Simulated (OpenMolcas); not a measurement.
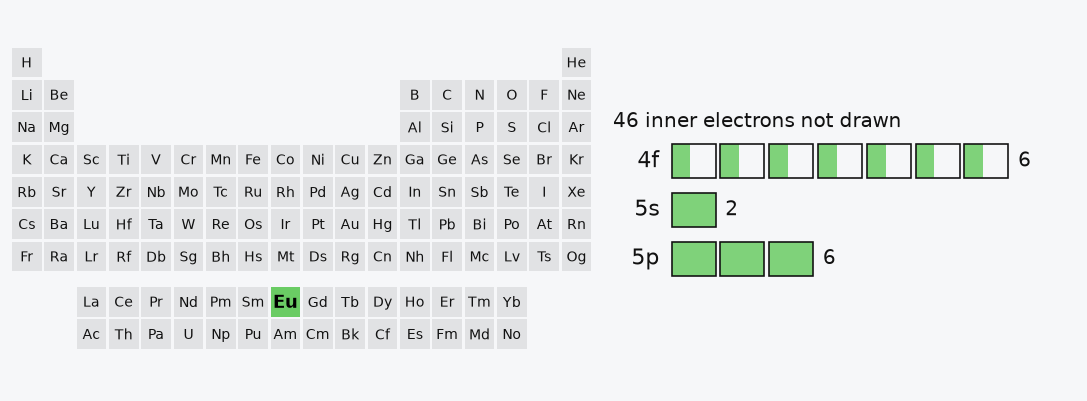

Left, the place of europium in the periodic table; right, the outer shells of the leading configuration of the lowest level: a box for each of the 2l + 1 orbitals, shaded by the share of the shell that is filled, with the electron count at the right.

**Multiconfigurational calculation for Eu³⁺ complex (part 1 of 2)**

Eu³⁺ with 6 ligands (F; octahedron, 2.263 Å), embedded in CsCaF3 by model potentials and point charges, whose field is part of the energies. Computed at this level: state-averaged CASSCF, active space 6 electrons in the shell 4f, basis ANO-RCC-VDZP on the metal and ANO-RCC-VDZP on the ligands, DKH2 scalar Hamiltonian, spin-orbit coupling by RASSI with atomic mean-field integrals (OpenMolcas).

## Input
```
&GATEWAY
Basis set
Eu.ANO-RCC-VDZP.
Eu1 0.0 0.0 0.0 Angstrom
End of basis
Basis set
F.ANO-RCC-VDZP.
L1 2.263000 0.000000 0.000000 Angstrom
L2 0.000000 2.263000 0.000000 Angstrom
L3 0.000000 0.000000 2.263000 Angstrom
End of basis
Basis set
Cs.EMB-AIMP.Lopez-Moraza.0s.0s.ECP.CsCaF3.
PseudoCharge
* 16 symmetry-unique lattice sites within 7.6 angstrom
End of basis
Basis set
Ca.EMB-AIMP.Lopez-Moraza.0s.0s.ECP.CsCaF3.
PseudoCharge
* 9 symmetry-unique lattice sites within 7.6 angstrom
End of basis
Basis set
F.EMB-AIMP.Lopez-Moraza.0s.0s.ECP.CsCaF3.
PseudoCharge
* 27 symmetry-unique lattice sites within 7.6 angstrom
End of basis
Symmetry
XYZ
AngMom=0.0 0.0 0.0
AMFI
RICD
XField
1537 Angstrom 0
* Evjen-weighted lattice charges
&SEWARD
&RASSCF
FileOrb=start.orb
Symmetry=1
Spin=7
nActEl=6 0 0
Inactive=30 27
Ras2=0 7
CIRoot=7 7 1
SDav=7
CIMx=300
Iter=150 100
PrWF=0.3
OrbListing=Nothing
MaxOrb=0
LevShft=1.0
>>> COPY $Project.JobIph JOB001
&RASSCF
FileOrb=start.orb
Symmetry=1
Spin=5
nActEl=6 0 0
Inactive=30 27
Ras2=0 7
CIRoot=140 140 1
SDav=140
CIMx=300
Iter=150 100
PrWF=0.3
OrbListing=Nothing
MaxOrb=0
CIOnly
LevShft=1.0
>>> COPY $Project.JobIph JOB002
&RASSCF
FileOrb=start.orb
Symmetry=1
Spin=3
nActEl=6 0 0
Inactive=30 27
Ras2=0 7
CIRoot=162 162 1
SDav=588
CIMx=300
Iter=150 100
PrWF=0.3
OrbListing=Nothing
MaxOrb=0
CIOnly
LevShft=1.0
>>> COPY $Project.JobIph JOB003
&RASSI
NrOfJobIphs=3 7 77 3
1 2 3 4 5 6 7
1 2 3 4 5 6 7 8 9 10 11 12 13 14 15 16 17 18 19 20 21 22 23 24 25 26 27
28 29 30 31 32 33 34 35 36 37 38 39 40 41 42 43 44 45 46 47 48 49 50 51
52 53 54 55 56 57 58 59 60 61 62 63 64 65 66 67 68 69 70 71 72 73 74 75
76 77
1 2 3
IphNames
JOB001
JOB002
JOB003
EJob
SpinOrbit
DIPRint=1.0
SOCoupling=1000.0
Subsets=2
Property=9
'ANGMOM' 1 'ANGMOM' 2 'ANGMOM' 3 'MLTPL  1' 1 'MLTPL  1' 2 'MLTPL  1' 3
'AMFI' 1 'AMFI' 2 'AMFI' 3
SOProperty=3
'ANGMOM' 1 'ANGMOM' 2 'ANGMOM' 3
```

The file start.orb holds starting orbitals from an earlier step. A driver script formed the levels outside the program, from RASSI's spin-orbit matrix and the active-space energies, averaged over the components of each term or state.

Run as:
```bash
OMP_NUM_THREADS=1 MOLCAS_MEM=2457 MOLCAS_PROJECT=a pymolcas a.inp > a.log  # once for each step of the input, in one work folder
```

## Log (extracts)
```
--- SEWARD ---
Basis set label: EU.ANO-RCC...7S6P4D2F1G.

      Electronic valence basis set:
      ------------------
      Associated Effective Charge  63.000000 au
      Associated Actual Charge     63.000000 au
      Nuclear Model: Point charge

      Shell  nPrim  nBasis  Cartesian Spherical Contaminant
         s      25       7        X
         p      22       6        X
         d      15       4                 X
         f      11       2                 X
         g       4       1                 X
                  Relativistic Douglas-Kroll-Hess integrals:
                    - DKH order of Hamiltonian: 2
                    - DKH order of Properties : 0
                  Atomic mean-field integrals
--- RASSCF ---
Wave function specifications:
      -----------------------------

      Number of closed shell electrons         114
      Number of electrons in active shells       6
      Max number of holes in RAS1 space          0
      Max nr of electrons in RAS3 space          0
      Number of inactive orbitals               57
      Number of active orbitals                  7
      Number of secondary orbitals              88
      Spin quantum number                      3.0
      State symmetry                             1
Orbital specifications:
      -----------------------

      Symmetry species                           1   2
                                                ag  au
      Frozen orbitals                            0   0
      Inactive orbitals                         30  27
      Active orbitals                            0   7
      RAS1 orbitals                              0   0
      RAS2 orbitals                              0   7
      RAS3 orbitals                              0   0
      Secondary orbitals                        48  40
      Deleted orbitals                           0   0
      Number of basis functions                 78  74
      Number of CSFs                             7
      Number of root(s) required                 7
      Iter CI   SX   CI       RASSCF       Energy    max ROT     max BLB   max BLB  Level Ln srch  Step   QN
          iter iter root      energy       change     param      element    value   shift minimum  type update
 Nr of preliminary CI iterations:   1
      Total energies have been shifted. Add               -11000.00 au
        1   1    9    0  -433.15531784    0.00E+00  -5.67E-02   20  55 1 -3.11E-01*  1.07   0.00    SX    NO
        2   1   10    0  -433.83835973   -6.83E-01*  5.26E-02   30  33 1  1.59E-01*  0.57   0.00    SX    NO
        3   1    9    0  -433.92644050   -8.81E-02* -2.43E-02   30  33 1  7.27E-02*  0.53   0.00    SX    NO
        4   1    9    0  -433.94198559   -1.55E-02*  1.23E-02   30  33 1  3.57E-02*  0.49   0.00    SX    NO
        5   1    9    0  -433.94529471   -3.31E-03*  1.12E-02   30  33 1  1.71E-02*  0.50   1.52    QN   YES
        6   1    8    0  -433.94617463   -8.80E-04* -8.09E-04    7  45 2 -3.68E-03*  0.48   0.91    QN   YES
        7   1    7    0  -433.94621468   -4.00E-05*  1.68E-04   27  69 2 -7.17E-04*  0.49   0.96    QN   YES
        8   1    7    0  -433.94621766   -2.98E-06*  1.38E-04   25  32 1  2.13E-04*  0.49   1.39    QN   YES
        9   1    6    0  -433.94621838   -7.25E-07*  4.19E-05   19  31 1  6.85E-05   0.49   1.14    QN   YES
       10   1    5    0  -433.94621844   -6.09E-08* -1.68E-05   10  42 2  3.64E-05   0.49   1.35    QN   YES
       11   1    4    0  -433.94621845   -8.22E-09   1.73E-06   12  44 2  4.82E-06   0.49   1.08    QN   YES
      Convergence after 11 iterations
       12   1    4    0  -433.94621845   -2.13E-10   1.73E-06   15  42 2 -1.26E-06   0.49   1.08    QN   YES
      Natural orbitals and occupation numbers for root  1
      sym 2:   1.000000   1.000000   0.000000   1.000000   1.000000   1.000000   1.000000
      Natural orbitals and occupation numbers for root  2
      sym 2:   0.000000   1.000000   1.000000   1.000000   1.000000   1.000000   1.000000
      Natural orbitals and occupation numbers for root  3
      sym 2:  -0.000000   1.000000   1.000000   1.000000   1.000000   1.000000   1.000000
::    RASSCF root number  1 Total energy: -11433.94791247
::    RASSCF root number  2 Total energy: -11433.94791247
::    RASSCF root number  3 Total energy: -11433.94791247
::    RASSCF root number  4 Total energy: -11433.94498732
::    RASSCF root number  5 Total energy: -11433.94493481
::    RASSCF root number  6 Total energy: -11433.94493481
::    RASSCF root number  7 Total energy: -11433.94493481
--- RASSCF ---
Wave function specifications:
      -----------------------------

      Number of closed shell electrons         114
      Number of electrons in active shells       6
      Max number of holes in RAS1 space          0
      Max nr of electrons in RAS3 space          0
      Number of inactive orbitals               57
      Number of active orbitals                  7
      Number of secondary orbitals              88
      Spin quantum number                      2.0
      State symmetry                             1
Orbital specifications:
      -----------------------

      Symmetry species                           1   2
                                                ag  au
      Frozen orbitals                            0   0
      Inactive orbitals                         30  27
      Active orbitals                            0   7
      RAS1 orbitals                              0   0
      RAS2 orbitals                              0   7
      RAS3 orbitals                              0   0
      Secondary orbitals                        48  40
      Deleted orbitals                           0   0
      Number of basis functions                 78  74
      Number of CSFs                           140
      Number of root(s) required               140
      Iter CI   SX   CI       RASSCF       Energy    max ROT     max BLB   max BLB  Level Ln srch  Step   QN
          iter iter root      energy       change     param      element    value   shift minimum  type update
 Nr of preliminary CI iterations:   1
        1   1    0    0-11433.72430780    0.00E+00   0.00E+00   33  40 2 -1.83E-02*  0.00   0.00    SX    NO
      Natural orbitals and occupation numbers for root  1
      sym 2:   0.930226   0.754361   0.754592   0.857240   0.905193   0.930418   0.867969
      Natural orbitals and occupation numbers for root  2
      sym 2:   0.930291   0.857300   0.754499   0.754461   0.905374   0.930267   0.867808
      Natural orbitals and occupation numbers for root  3
      sym 2:   0.754354   0.905221   0.930237   0.930394   0.754600   0.857249   0.867945
::    RASSCF root number  1 Total energy: -11433.83673837
::    RASSCF root number  2 Total energy: -11433.83673837
::    RASSCF root number  3 Total energy: -11433.83673837
::    RASSCF root number  4 Total energy: -11433.83599069
::    RASSCF root number  5 Total energy: -11433.83599069
::    RASSCF root number  6 Total energy: -11433.82228376
::    RASSCF root number  7 Total energy: -11433.82228376
::    RASSCF root number  8 Total energy: -11433.82228376
::    RASSCF root number  9 Total energy: -11433.82213190
::    RASSCF root number 10 Total energy: -11433.82213190
::    RASSCF root number 11 Total energy: -11433.82172095
::    RASSCF root number 12 Total energy: -11433.82172095
::    RASSCF root number 13 Total energy: -11433.82172095
::    RASSCF root number 14 Total energy: -11433.82040619
::    RASSCF root number 15 Total energy: -11433.82040619
::    RASSCF root number 16 Total energy: -11433.82040619
::    RASSCF root number 17 Total energy: -11433.81895305
::    RASSCF root number 18 Total energy: -11433.81895305
::    RASSCF root number 19 Total energy: -11433.81879972
::    RASSCF root number 20 Total energy: -11433.81879972
::    RASSCF root number 21 Total energy: -11433.81879972
::    RASSCF root number 22 Total energy: -11433.81857640
::    RASSCF root number 23 Total energy: -11433.81529509
::    RASSCF root number 24 Total energy: -11433.81524363
::    RASSCF root number 25 Total energy: -11433.81524363
::    RASSCF root number 26 Total energy: -11433.81524363
::    RASSCF root number 27 Total energy: -11433.81513252
::    RASSCF root number 28 Total energy: -11433.81513252
::    RASSCF root number 29 Total energy: -11433.81349443
::    RASSCF root number 30 Total energy: -11433.81349443
--- RASSCF ---
Wave function specifications:
      -----------------------------

      Number of closed shell electrons         114
      Number of electrons in active shells       6
      Max number of holes in RAS1 space          0
      Max nr of electrons in RAS3 space          0
      Number of inactive orbitals               57
      Number of active orbitals                  7
      Number of secondary orbitals              88
      Spin quantum number                      1.0
      State symmetry                             1
Orbital specifications:
      -----------------------

      Symmetry species                           1   2
                                                ag  au
      Frozen orbitals                            0   0
      Inactive orbitals                         30  27
      Active orbitals                            0   7
      RAS1 orbitals                              0   0
      RAS2 orbitals                              0   7
      RAS3 orbitals                              0   0
      Secondary orbitals                        48  40
      Deleted orbitals                           0   0
      Number of basis functions                 78  74
      Number of CSFs                           588
      Number of root(s) required               162
      Iter CI   SX   CI       RASSCF       Energy    max ROT     max BLB   max BLB  Level Ln srch  Step   QN
          iter iter root      energy       change     param      element    value   shift minimum  type update
 Nr of preliminary CI iterations:   1
        1   1    0    0-11433.71688120    0.00E+00   0.00E+00   33  40 2 -2.00E-02*  0.00   0.00    SX    NO
      Natural orbitals and occupation numbers for root  1
      sym 2:   0.762613   0.789064   0.954856   0.953295   0.793821   0.951349   0.795002
      Natural orbitals and occupation numbers for root  2
      sym 2:   0.802486   0.757127   0.949355   0.956456   0.787454   0.953812   0.793309
      Natural orbitals and occupation numbers for root  3
      sym 2:   0.787423   0.801533   0.956451   0.949557   0.793992   0.953606   0.757437
::    RASSCF root number  1 Total energy: -11433.74374139
::    RASSCF root number  2 Total energy: -11433.74374139
::    RASSCF root number  3 Total energy: -11433.74374139
::    RASSCF root number  4 Total energy: -11433.73917666
::    RASSCF root number  5 Total energy: -11433.73917666
::    RASSCF root number  6 Total energy: -11433.73917666
::    RASSCF root number  7 Total energy: -11433.73915642
::    RASSCF root number  8 Total energy: -11433.73906268
::    RASSCF root number  9 Total energy: -11433.73906268
::    RASSCF root number 10 Total energy: -11433.73906268
::    RASSCF root number 11 Total energy: -11433.73891389
::    RASSCF root number 12 Total energy: -11433.73891389
::    RASSCF root number 13 Total energy: -11433.73876896
::    RASSCF root number 14 Total energy: -11433.73876896
::    RASSCF root number 15 Total energy: -11433.73876896
::    RASSCF root number 16 Total energy: -11433.73839210
::    RASSCF root number 17 Total energy: -11433.73839210
::    RASSCF root number 18 Total energy: -11433.73839210
::    RASSCF root number 19 Total energy: -11433.73793614
::    RASSCF root number 20 Total energy: -11433.73793614
::    RASSCF root number 21 Total energy: -11433.73793614
::    RASSCF root number 22 Total energy: -11433.73762102
::    RASSCF root number 23 Total energy: -11433.73762102
::    RASSCF root number 24 Total energy: -11433.73742308
::    RASSCF root number 25 Total energy: -11433.73742308
::    RASSCF root number 26 Total energy: -11433.73742308
::    RASSCF root number 27 Total energy: -11433.73457066
::    RASSCF root number 28 Total energy: -11433.73449314
::    RASSCF root number 29 Total energy: -11433.73449314
::    RASSCF root number 30 Total energy: -11433.73449314
```

(Continued in part 2.) Outcome of the run: converged.

The OpenMolcas run behind this (15 atoms in its input) took 93 s on one thread of Arm Neoverse V1. The host was shared with other jobs, which can slow a run.
